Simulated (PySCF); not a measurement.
**CH₅BO: core binding energies at several levels of theory**

Aim: compute the core binding energies of CH₅BO (`BOC`) at several levels, and see how far they spread and what each costs.

The runs use PySCF 2.14.0, with density-fitted response routines of our own; the level of theory stands in each step. All values are computed, except where a source is named. Atoms count from 0, in the outputs and in this text.

## (1) Starting geometry

8 atoms, charge 0, multiplicity 1; geometry from: GFN2-xTB. The atoms were then displaced at random by about 0.01 Å, so the start is not that level's minimum.

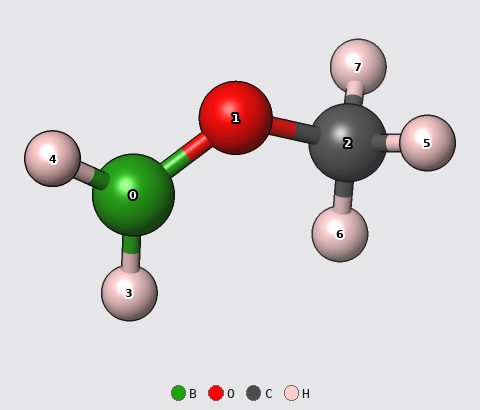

As it starts; boron green, oxygen red, carbon dark grey, hydrogen pink, atoms numbered.

## (2) Relaxing the molecule at PBE0-D3(BJ)/def2-SVP

What the job is given:

```
{"job": {"xc": "PBE0", "basis": "def2-SVP", "d3": "d3bj", "grid": 1, "shake": 0.01, "kind": "geom"}, "charge": 0, "multiplicity": 1}
B      1.346150    -0.187040     0.229670
O      0.200730     0.495280     0.453780
C     -1.062190     0.182570    -0.113770
H      1.406790    -1.097130    -0.496340
H      2.270830     0.236910     0.770660
H     -1.403710     1.053830    -0.672670
H     -0.973140    -0.685110    -0.767530
H     -1.730320    -0.018440     0.699220
```

The run is started by

```sh
$ OMP_NUM_THREADS=1 python probes_run.py task.json out
```

This one command runs all jobs of the session in turn.

Output:

```text
step   0  E = -140.92633676  max force = 0.031271
step   1  E = -140.92994688  max force = 0.011917
step   2  E = -140.92993771  max force = 0.008027
step   3  E = -140.93050567  max force = 0.002318
step   4  E = -140.93059412  max force = 0.001247
step   5  E = -140.93062216  max force = 0.001679
step   6  E = -140.93067863  max force = 0.001805
step   7  E = -140.93071128  max force = 0.000505
step   8  E = -140.93071222  max force = 0.000177
optimisation converged
```

Run time: 14 s. Hardware: 1 thread of Arm Neoverse N1, shared host; peak memory 0.3 GiB.

The steps of the relaxation:

| step | energy from step 0 (eV) | largest force component (eV/Å) |
| --- | --- | --- |
| 0 | 0.0000 | 1.6080 |
| 1 | -0.0982 | 0.6128 |
| 2 | -0.0980 | 0.4128 |
| 3 | -0.1134 | 0.1192 |
| 4 | -0.1158 | 0.0641 |
| 5 | -0.1166 | 0.0863 |
| 6 | -0.1181 | 0.0928 |
| 7 | -0.1190 | 0.0260 |
| 8 | -0.1191 | 0.0091 |

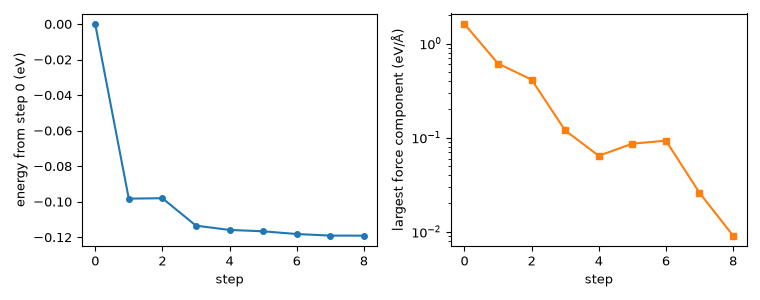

Energy and force, step by step.

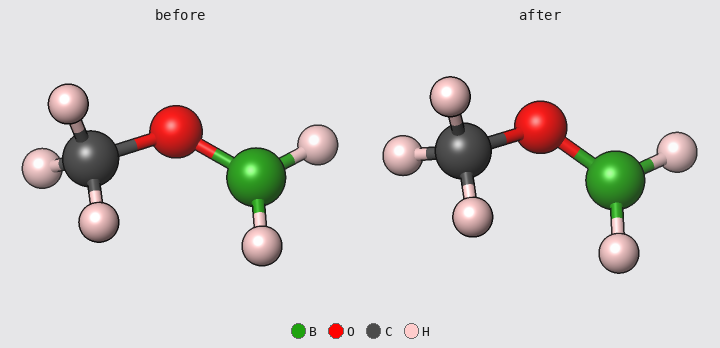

The geometry before (left) and after (right).

Close pairs (by a distance rule), those that changed most:

| bond | before (Å) | after (Å) | change (Å) |
| --- | --- | --- | --- |
| B0–H4 | 1.152 | 1.209 | +0.056 |
| B0–H3 | 1.166 | 1.216 | +0.050 |
| C2–H7 | 1.071 | 1.101 | +0.029 |
| O1–C2 | 1.419 | 1.405 | -0.014 |
| B0–O1 | 1.352 | 1.338 | -0.014 |
| C2–H6 | 1.090 | 1.103 | +0.013 |
| C2–H5 | 1.090 | 1.101 | +0.011 |

The final coordinates are the input of the step that follows.

| at the end point | value |
| --- | --- |
| point group (found at 0.08 Å tolerance) | Cs |
| rotational constants (GHz, main isotopes) | 52.104, 10.277, 9.078 |
| dipole moment (D) | 1.82 |

## (3) Core holes by ΔSCF: SCAN, X2C

What the job is given:

```
{"job": {"kind": "xps"}, "charge": 0, "multiplicity": 1}
B      1.360200     0.054611     0.050210
O      0.180326     0.526814     0.470175
C     -1.055675     0.015364     0.039022
H      1.404335    -0.867472    -0.740956
H      2.350019     0.587417     0.493950
H     -1.624624     0.813758    -0.461477
H     -0.925643    -0.828671    -0.658370
H     -1.633110    -0.322052     0.913095
```

Level: delta-SCF UKS SCAN, pcX-2 on the ionised atom, pcseg-1 elsewhere, spin-free X2C.

Output:

```text
ground state, core basis on atom 0 (B), 98 functions
  cycle   1  E = -141.14334362  |g| = 5.03e-01
  cycle   2  E = -140.99005521  |g| = 1.01e+00
  cycle   3  E = -141.19123893  |g| = 1.11e-01
  cycle   4  E = -141.19421011  |g| = 2.27e-02
  cycle   5  E = -141.19435085  |g| = 4.64e-03
  cycle   6  E = -141.19435673  |g| = 1.08e-03
  cycle   7  E = -141.19435774  |g| = 6.20e-04
  cycle   8  E = -141.19435739  |g| = 9.90e-05
  E(ground) = -141.20047497 Eh
hole in B 1s of atom 0
  cycle   1  E = -133.57554956  |g| = 1.15e+00
  cycle   2  E = -132.26056604  |g| = 1.77e+00
  cycle   3  E = -133.81610576  |g| = 5.07e-01
  cycle   4  E = -133.91495485  |g| = 3.47e-01
  cycle   5  E = -133.95811178  |g| = 1.32e-01
  cycle   6  E = -133.96465859  |g| = 3.42e-02
  cycle   7  E = -133.96523822  |g| = 8.40e-03
  cycle   8  E = -133.96533773  |g| = 4.20e-03
  cycle   9  E = -133.96537934  |g| = 3.04e-03
  cycle  10  E = -133.96540418  |g| = 1.31e-03
  cycle  11  E = -133.96540772  |g| = 3.40e-04
  E(ion) = -133.97082107 Eh   <S^2> = 0.8141   hole on atom = 1.000   binding energy = 196.729 eV
ground state, core basis on atom 1 (O), 98 functions
  cycle   1  E = -141.22936277  |g| = 1.07e-01
  cycle   2  E = -141.22728229  |g| = 1.23e-01
  cycle   3  E = -141.22945667  |g| = 5.37e-02
  cycle   4  E = -141.22995906  |g| = 2.85e-03
  cycle   5  E = -141.22996066  |g| = 7.66e-04
  cycle   6  E = -141.22996052  |g| = 1.02e-04
  E(ground) = -141.23237075 Eh
hole in O 1s of atom 1
  cycle   1  E = -120.60056254  |g| = 2.22e+00
  cycle   2  E = -120.20403555  |g| = 2.18e+00
  cycle   3  E = -121.37632262  |g| = 3.77e-01
  cycle   4  E = -121.41290723  |g| = 5.94e-02
  cycle   5  E = -121.41399555  |g| = 1.81e-02
  cycle   6  E = -121.41412993  |g| = 6.63e-03
  cycle   7  E = -121.41415239  |g| = 1.77e-03
  cycle   8  E = -121.41415378  |g| = 6.52e-04
  cycle   9  E = -121.41415363  |g| = 1.42e-04
  E(ion) = -121.41678777 Eh   <S^2> = 0.7624   hole on atom = 1.000   binding energy = 539.209 eV
ground state, core basis on atom 2 (C), 98 functions
  cycle   1  E = -141.19957832  |g| = 1.01e-01
  cycle   2  E = -141.19544345  |g| = 1.70e-01
  cycle   3  E = -141.20082312  |g| = 1.79e-02
  cycle   4  E = -141.20088459  |g| = 2.00e-03
  cycle   5  E = -141.20088536  |g| = 5.99e-04
  cycle   6  E = -141.20088555  |g| = 9.23e-05
  E(ground) = -141.20555726 Eh
hole in C 1s of atom 2
  cycle   1  E = -129.89829298  |g| = 1.49e+00
  cycle   2  E = -128.54479254  |g| = 2.16e+00
  cycle   3  E = -130.32860805  |g| = 4.98e-01
  cycle   4  E = -130.39196824  |g| = 3.70e-01
  cycle   5  E = -130.44002571  |g| = 9.42e-02
  cycle   6  E = -130.44323687  |g| = 1.99e-02
  cycle   7  E = -130.44345695  |g| = 4.85e-03
  cycle   8  E = -130.44347993  |g| = 1.98e-03
  cycle   9  E = -130.44348498  |g| = 9.28e-04
  cycle  10  E = -130.44348651  |g| = 1.84e-04
  E(ion) = -130.44766356 Eh   <S^2> = 0.7732   hole on atom = 1.000   binding energy = 292.737 eV
```

It took 12 s on 1 thread of Arm Neoverse N1, shared host; peak memory 0.33 GiB.

Binding energies by hole, beside the orbital energy of the ground state; the difference holds orbital relaxation and, for a density functional, its self-interaction error:

| hole | stands for | environment | ΔSCF (eV) | −ε (eV) | ⟨S²⟩ |
| --- | --- | --- | --- | --- | --- |
| B1s on B0 | B0 | boron bonded to O, 2 H | 196.73 | 180.4 | 0.814 |
| O1s on O1 | O1 | oxygen bonded to C, B | 539.21 | 517.3 | 0.762 |
| C1s on C2 | C2 | methyl carbon bonded to O | 292.74 | 275.2 | 0.773 |

## (4) Core-electron binding energies: B3LYP, X2C

Same as in step 3 but for these lines:

```diff
@@ -1,2 +1,2 @@
-{"job": {"kind": "xps"}, "charge": 0, "multiplicity": 1}
+{"job": {"kind": "xps", "xc": "B3LYP"}, "charge": 0, "multiplicity": 1}
 B      1.360200     0.054611     0.050210
```

With the program's defaults for keys left out, this is: delta-SCF UKS B3LYP, pcX-2 on the ionised atom, pcseg-1 elsewhere, spin-free X2C.

Output:

```text
ground state, core basis on atom 0 (B), 98 functions
  cycle   1  E = -141.22462477  |g| = 5.19e-01
  cycle   2  E = -141.10328857  |g| = 9.52e-01
  cycle   3  E = -141.27560669  |g| = 6.53e-02
  cycle   4  E = -141.27656122  |g| = 1.70e-02
  cycle   5  E = -141.27663842  |g| = 3.78e-03
  cycle   6  E = -141.27664100  |g| = 1.19e-03
  cycle   7  E = -141.27664219  |g| = 1.37e-04
  E(ground) = -141.27675436 Eh
hole in B 1s of atom 0
  cycle   1  E = -133.63993342  |g| = 1.16e+00
  cycle   2  E = -132.66877889  |g| = 1.65e+00
  cycle   3  E = -133.91292361  |g| = 4.83e-01
  cycle   4  E = -134.00045487  |g| = 2.93e-01
  cycle   5  E = -134.03200631  |g| = 7.43e-02
  cycle   6  E = -134.03412232  |g| = 2.57e-02
  cycle   7  E = -134.03445216  |g| = 4.99e-03
  cycle   8  E = -134.03450502  |g| = 2.42e-03
  cycle   9  E = -134.03453655  |g| = 9.66e-04
  cycle  10  E = -134.03454207  |g| = 2.09e-04
  E(ion) = -134.03464493 Eh   <S^2> = 0.7774   hole on atom = 1.000   binding energy = 197.068 eV
ground state, core basis on atom 1 (O), 98 functions
  cycle   1  E = -141.30840935  |g| = 6.85e-02
  cycle   2  E = -141.30817526  |g| = 4.69e-02
  cycle   3  E = -141.30831385  |g| = 3.76e-02
  cycle   4  E = -141.30854912  |g| = 2.34e-03
  cycle   5  E = -141.30855051  |g| = 1.56e-04
  E(ground) = -141.30841902 Eh
hole in O 1s of atom 1
  cycle   1  E = -120.69059691  |g| = 2.24e+00
  cycle   2  E = -120.38569572  |g| = 2.15e+00
  cycle   3  E = -121.47820550  |g| = 2.97e-01
  cycle   4  E = -121.50104279  |g| = 4.82e-02
  cycle   5  E = -121.50174791  |g| = 1.31e-02
  cycle   6  E = -121.50183415  |g| = 2.95e-03
  cycle   7  E = -121.50183774  |g| = 7.55e-04
  cycle   8  E = -121.50183813  |g| = 2.26e-04
  E(ion) = -121.50176690 Eh   <S^2> = 0.7569   hole on atom = 1.000   binding energy = 538.966 eV
ground state, core basis on atom 2 (C), 98 functions
  cycle   1  E = -141.28053794  |g| = 6.63e-02
  cycle   2  E = -141.27952232  |g| = 9.18e-02
  cycle   3  E = -141.28099340  |g| = 1.43e-02
  cycle   4  E = -141.28102669  |g| = 5.02e-03
  cycle   5  E = -141.28103352  |g| = 2.15e-04
  E(ground) = -141.28119906 Eh
hole in C 1s of atom 2
  cycle   1  E = -129.98073501  |g| = 1.50e+00
  cycle   2  E = -129.11747677  |g| = 1.95e+00
  cycle   3  E = -130.47184908  |g| = 3.24e-01
  cycle   4  E = -130.51139843  |g| = 1.44e-01
  cycle   5  E = -130.51811648  |g| = 6.51e-02
  cycle   6  E = -130.51963122  |g| = 9.61e-03
  cycle   7  E = -130.51968163  |g| = 1.85e-03
  cycle   8  E = -130.51968641  |g| = 6.77e-04
  cycle   9  E = -130.51968720  |g| = 2.18e-04
  E(ion) = -130.51983656 Eh   <S^2> = 0.7614   hole on atom = 1.000   binding energy = 292.832 eV
```

It took 10 s on 1 thread of Arm Neoverse N1, shared host; peak memory 0.37 GiB.

Binding energies by hole, beside the orbital energy of the ground state; the difference holds orbital relaxation and, for a density functional, its self-interaction error:

| hole | stands for | environment | ΔSCF (eV) | −ε (eV) | ⟨S²⟩ |
| --- | --- | --- | --- | --- | --- |
| B1s on B0 | B0 | boron bonded to O, 2 H | 197.07 | 184.1 | 0.777 |
| O1s on O1 | O1 | oxygen bonded to C, B | 538.97 | 521.6 | 0.757 |
| C1s on C2 | C2 | methyl carbon bonded to O | 292.83 | 278.6 | 0.761 |

## (5) X-ray photoelectron lines: PBE0, X2C

Same as in step 4 but for these lines:

```diff
@@ -1,2 +1,2 @@
-{"job": {"kind": "xps", "xc": "B3LYP"}, "charge": 0, "multiplicity": 1}
+{"job": {"kind": "xps", "xc": "PBE0"}, "charge": 0, "multiplicity": 1}
 B      1.360200     0.054611     0.050210
```

Method: delta-SCF UKS PBE0, pcX-2 on the ionised atom, pcseg-1 elsewhere, spin-free X2C.

Output:

```text
ground state, core basis on atom 0 (B), 98 functions
  cycle   1  E = -141.04868371  |g| = 4.67e-01
  cycle   2  E = -140.97613687  |g| = 7.79e-01
  cycle   3  E = -141.09047333  |g| = 5.12e-02
  cycle   4  E = -141.09103445  |g| = 1.39e-02
  cycle   5  E = -141.09108276  |g| = 3.54e-03
  cycle   6  E = -141.09108524  |g| = 9.37e-04
  cycle   7  E = -141.09108547  |g| = 1.07e-04
  E(ground) = -141.09120532 Eh
hole in B 1s of atom 0
  cycle   1  E = -133.48060305  |g| = 1.16e+00
  cycle   2  E = -132.71688004  |g| = 1.53e+00
  cycle   3  E = -133.76118916  |g| = 4.72e-01
  cycle   4  E = -133.84851647  |g| = 2.57e-01
  cycle   5  E = -133.87302890  |g| = 5.92e-02
  cycle   6  E = -133.87449356  |g| = 2.17e-02
  cycle   7  E = -133.87478803  |g| = 6.17e-03
  cycle   8  E = -133.87489955  |g| = 3.57e-03
  cycle   9  E = -133.87498325  |g| = 1.22e-03
  cycle  10  E = -133.87499001  |g| = 3.40e-04
  E(ion) = -133.87510201 Eh   <S^2> = 0.8002   hole on atom = 1.000   binding energy = 196.360 eV
ground state, core basis on atom 1 (O), 98 functions
  cycle   1  E = -141.12433383  |g| = 9.13e-02
  cycle   2  E = -141.12416487  |g| = 4.13e-02
  cycle   3  E = -141.12410946  |g| = 4.56e-02
  cycle   4  E = -141.12445977  |g| = 1.66e-03
  cycle   5  E = -141.12446101  |g| = 2.40e-04
  E(ground) = -141.12435400 Eh
hole in O 1s of atom 1
  cycle   1  E = -120.52119809  |g| = 2.24e+00
  cycle   2  E = -120.32659911  |g| = 2.04e+00
  cycle   3  E = -121.31428232  |g| = 2.78e-01
  cycle   4  E = -121.33466620  |g| = 4.36e-02
  cycle   5  E = -121.33524974  |g| = 1.12e-02
  cycle   6  E = -121.33531251  |g| = 2.66e-03
  cycle   7  E = -121.33531643  |g| = 7.74e-04
  cycle   8  E = -121.33531678  |g| = 2.32e-04
  E(ion) = -121.33526996 Eh   <S^2> = 0.7582   hole on atom = 1.000   binding energy = 538.488 eV
ground state, core basis on atom 2 (C), 98 functions
  cycle   1  E = -141.09536805  |g| = 8.20e-02
  cycle   2  E = -141.09430345  |g| = 9.69e-02
  cycle   3  E = -141.09591542  |g| = 2.05e-02
  cycle   4  E = -141.09599001  |g| = 3.81e-03
  cycle   5  E = -141.09599458  |g| = 1.95e-04
  E(ground) = -141.09619773 Eh
hole in C 1s of atom 2
  cycle   1  E = -129.81917022  |g| = 1.50e+00
  cycle   2  E = -129.20495426  |g| = 1.77e+00
  cycle   3  E = -130.31812884  |g| = 2.96e-01
  cycle   4  E = -130.35444241  |g| = 7.63e-02
  cycle   5  E = -130.35638917  |g| = 4.34e-02
  cycle   6  E = -130.35706058  |g| = 9.08e-03
  cycle   7  E = -130.35710307  |g| = 1.94e-03
  cycle   8  E = -130.35710853  |g| = 7.26e-04
  cycle   9  E = -130.35710934  |g| = 2.11e-04
  E(ion) = -130.35730695 Eh   <S^2> = 0.7651   hole on atom = 1.000   binding energy = 292.220 eV
```

It took 9.7 s on 1 thread of Arm Neoverse N1, shared host; peak memory 0.37 GiB.

The holes in one table. −ε is the ground-state orbital energy:

| hole | stands for | environment | ΔSCF (eV) | −ε (eV) | ⟨S²⟩ |
| --- | --- | --- | --- | --- | --- |
| B1s on B0 | B0 | boron bonded to O, 2 H | 196.36 | 185.0 | 0.800 |
| O1s on O1 | O1 | oxygen bonded to C, B | 538.49 | 523.8 | 0.758 |
| C1s on C2 | C2 | methyl carbon bonded to O | 292.22 | 279.9 | 0.765 |

## (6) Core holes by ΔSCF: PBE, X2C

Same as in step 5 but for these lines:

```diff
@@ -1,2 +1,2 @@
-{"job": {"kind": "xps", "xc": "PBE0"}, "charge": 0, "multiplicity": 1}
+{"job": {"kind": "xps", "xc": "PBE"}, "charge": 0, "multiplicity": 1}
 B      1.360200     0.054611     0.050210
```

Method: delta-SCF UKS PBE, pcX-2 on the ionised atom, pcseg-1 elsewhere, spin-free X2C.

Output:

```text
ground state, core basis on atom 0 (B), 98 functions
  cycle   1  E = -141.01570011  |g| = 5.41e-01
  cycle   2  E = -140.74564126  |g| = 1.27e+00
  cycle   3  E = -141.07204531  |g| = 1.37e-01
  cycle   4  E = -141.07688662  |g| = 3.26e-02
  cycle   5  E = -141.07718373  |g| = 6.76e-03
  cycle   6  E = -141.07719577  |g| = 1.61e-03
  cycle   7  E = -141.07719519  |g| = 5.71e-04
  cycle   8  E = -141.07719664  |g| = 5.85e-05
  E(ground) = -141.07734398 Eh
hole in B 1s of atom 0
  cycle   1  E = -133.47900057  |g| = 1.17e+00
  cycle   2  E = -131.84248335  |g| = 1.94e+00
  cycle   3  E = -133.71334541  |g| = 5.32e-01
  cycle   4  E = -133.80985417  |g| = 4.01e-01
  cycle   5  E = -133.86664981  |g| = 1.77e-01
  cycle   6  E = -133.87778090  |g| = 5.07e-02
  cycle   7  E = -133.87896547  |g| = 5.65e-03
  cycle   8  E = -133.87899978  |g| = 2.00e-03
  cycle   9  E = -133.87900868  |g| = 1.02e-03
  cycle  10  E = -133.87901149  |g| = 1.80e-04
  E(ion) = -133.87915089 Eh   <S^2> = 0.7898   hole on atom = 1.000   binding energy = 195.873 eV
ground state, core basis on atom 1 (O), 98 functions
  cycle   1  E = -141.10930000  |g| = 1.15e-01
  cycle   2  E = -141.10850918  |g| = 7.50e-02
  cycle   3  E = -141.10797337  |g| = 9.35e-02
  cycle   4  E = -141.10950198  |g| = 5.08e-03
  cycle   5  E = -141.10950959  |g| = 4.24e-04
  E(ground) = -141.10937056 Eh
hole in O 1s of atom 1
  cycle   1  E = -120.51150452  |g| = 2.25e+00
  cycle   2  E = -119.81659435  |g| = 2.44e+00
  cycle   3  E = -121.27792054  |g| = 4.08e-01
  cycle   4  E = -121.32338500  |g| = 9.26e-02
  cycle   5  E = -121.32620657  |g| = 1.65e-02
  cycle   6  E = -121.32631896  |g| = 5.66e-03
  cycle   7  E = -121.32633398  |g| = 1.21e-03
  cycle   8  E = -121.32633475  |g| = 1.96e-04
  E(ion) = -121.32628271 Eh   <S^2> = 0.7566   hole on atom = 1.000   binding energy = 538.325 eV
ground state, core basis on atom 2 (C), 98 functions
  cycle   1  E = -141.08122869  |g| = 9.61e-02
  cycle   2  E = -141.07799710  |g| = 1.47e-01
  cycle   3  E = -141.08169438  |g| = 3.90e-02
  cycle   4  E = -141.08195994  |g| = 1.13e-02
  cycle   5  E = -141.08199068  |g| = 5.90e-04
  cycle   6  E = -141.08199100  |g| = 9.01e-05
  E(ground) = -141.08223459 Eh
hole in C 1s of atom 2
  cycle   1  E = -129.81777250  |g| = 1.51e+00
  cycle   2  E = -127.84077971  |g| = 2.45e+00
  cycle   3  E = -130.13258079  |g| = 7.01e-01
  cycle   4  E = -130.25342328  |g| = 5.33e-01
  cycle   5  E = -130.35130888  |g| = 1.20e-01
  cycle   6  E = -130.35725759  |g| = 2.93e-02
  cycle   7  E = -130.35774593  |g| = 4.34e-03
  cycle   8  E = -130.35775682  |g| = 6.47e-04
  cycle   9  E = -130.35775699  |g| = 2.41e-04
  E(ion) = -130.35798921 Eh   <S^2> = 0.7623   hole on atom = 1.000   binding energy = 291.822 eV
```

Wall time 7.2 s (1 thread of Arm Neoverse N1, shared host); peak memory 0.37 GiB.

The holes in one table. −ε is the ground-state orbital energy:

| hole | stands for | environment | ΔSCF (eV) | −ε (eV) | ⟨S²⟩ |
| --- | --- | --- | --- | --- | --- |
| B1s on B0 | B0 | boron bonded to O, 2 H | 195.87 | 177.4 | 0.790 |
| O1s on O1 | O1 | oxygen bonded to C, B | 538.33 | 511.5 | 0.757 |
| C1s on C2 | C2 | methyl carbon bonded to O | 291.82 | 270.6 | 0.762 |

## (7) X-ray photoelectron lines: HF, X2C

Same as in step 6 but for these lines:

```diff
@@ -1,2 +1,2 @@
-{"job": {"kind": "xps", "xc": "PBE"}, "charge": 0, "multiplicity": 1}
+{"job": {"kind": "xps", "xc": "HF"}, "charge": 0, "multiplicity": 1}
 B      1.360200     0.054611     0.050210
```

Method: delta-SCF UKS HF, pcX-2 on the ionised atom, pcseg-1 elsewhere, spin-free X2C.

Output:

```text
ground state, core basis on atom 0 (B), 98 functions
  cycle   1  E = -140.34141845  |g| = 4.67e-01
  cycle   2  E = -140.38625509  |g| = 2.49e-01
  cycle   3  E = -140.39776750  |g| = 5.42e-02
  cycle   4  E = -140.39854330  |g| = 1.15e-02
  cycle   5  E = -140.39858229  |g| = 2.07e-03
  cycle   6  E = -140.39858404  |g| = 5.16e-04
  cycle   7  E = -140.39858417  |g| = 1.24e-04
  E(ground) = -140.39858417 Eh
hole in B 1s of atom 0
  cycle   1  E = -132.77817931  |g| = 1.14e+00
  cycle   2  E = -133.07993067  |g| = 4.38e-01
  cycle   3  E = -133.14780405  |g| = 1.59e-01
  cycle   4  E = -133.15712169  |g| = 4.31e-02
  cycle   5  E = -133.15815405  |g| = 1.53e-02
  cycle   6  E = -133.15864728  |g| = 1.18e-02
  cycle   7  E = -133.15918600  |g| = 9.27e-03
  cycle   8  E = -133.15968129  |g| = 7.92e-03
  cycle   9  E = -133.16024874  |g| = 6.64e-03
  cycle  10  E = -133.16102002  |g| = 5.02e-03
  cycle  11  E = -133.16105043  |g| = 2.01e-03
  cycle  12  E = -133.16110272  |g| = 2.39e-03
  cycle  13  E = -133.16110678  |g| = 3.04e-04
  E(ion) = -133.16110678 Eh   <S^2> = 0.9526   hole on atom = 1.000   binding energy = 196.942 eV
ground state, core basis on atom 1 (O), 98 functions
  cycle   1  E = -140.43522854  |g| = 3.56e-02
  cycle   2  E = -140.43533527  |g| = 7.26e-03
  cycle   3  E = -140.43534277  |g| = 4.41e-03
  cycle   4  E = -140.43534583  |g| = 4.04e-04
  E(ground) = -140.43534583 Eh
hole in O 1s of atom 1
  cycle   1  E = -119.84646075  |g| = 2.20e+00
  cycle   2  E = -120.37220606  |g| = 1.16e+00
  cycle   3  E = -120.65381655  |g| = 1.02e-01
  cycle   4  E = -120.65692008  |g| = 2.05e-02
  cycle   5  E = -120.65727849  |g| = 9.97e-03
  cycle   6  E = -120.65738714  |g| = 3.39e-03
  cycle   7  E = -120.65740123  |g| = 1.04e-03
  cycle   8  E = -120.65740254  |g| = 2.90e-04
  E(ion) = -120.65740254 Eh   <S^2> = 0.7682   hole on atom = 1.000   binding energy = 538.185 eV
ground state, core basis on atom 2 (C), 98 functions
  cycle   1  E = -140.40314469  |g| = 4.44e-02
  cycle   2  E = -140.40332061  |g| = 2.68e-02
  cycle   3  E = -140.40344431  |g| = 2.79e-03
  cycle   4  E = -140.40344616  |g| = 4.44e-04
  E(ground) = -140.40344616 Eh
hole in C 1s of atom 2
  cycle   1  E = -129.11107944  |g| = 1.48e+00
  cycle   2  E = -129.46393611  |g| = 7.50e-01
  cycle   3  E = -129.64111528  |g| = 1.17e-01
  cycle   4  E = -129.64650022  |g| = 3.46e-02
  cycle   5  E = -129.64724002  |g| = 1.83e-02
  cycle   6  E = -129.64780475  |g| = 1.11e-02
  cycle   7  E = -129.64816410  |g| = 3.91e-03
  cycle   8  E = -129.64820830  |g| = 1.40e-03
  cycle   9  E = -129.64821269  |g| = 6.98e-04
  cycle  10  E = -129.64821393  |g| = 2.55e-04
  E(ion) = -129.64821393 Eh   <S^2> = 0.7951   hole on atom = 1.000   binding energy = 292.665 eV
```

It took 4.1 s on 1 thread of Arm Neoverse N1, shared host; peak memory 0.37 GiB.

Binding energies by hole, beside the orbital energy of the ground state; the difference holds orbital relaxation and, for a density functional, its self-interaction error:

| hole | stands for | environment | ΔSCF (eV) | −ε (eV) | ⟨S²⟩ |
| --- | --- | --- | --- | --- | --- |
| B1s on B0 | B0 | boron bonded to O, 2 H | 196.94 (doubtful) | 207.4 | 0.953 |
| O1s on O1 | O1 | oxygen bonded to C, B | 538.19 | 560.2 | 0.768 |
| C1s on C2 | C2 | methyl carbon bonded to O | 292.66 | 307.3 | 0.795 |

Doubtful: the ion did not converge, its hole moved, or its ⟨S²⟩ is well above 0.75.

[end of part 1 of 2]
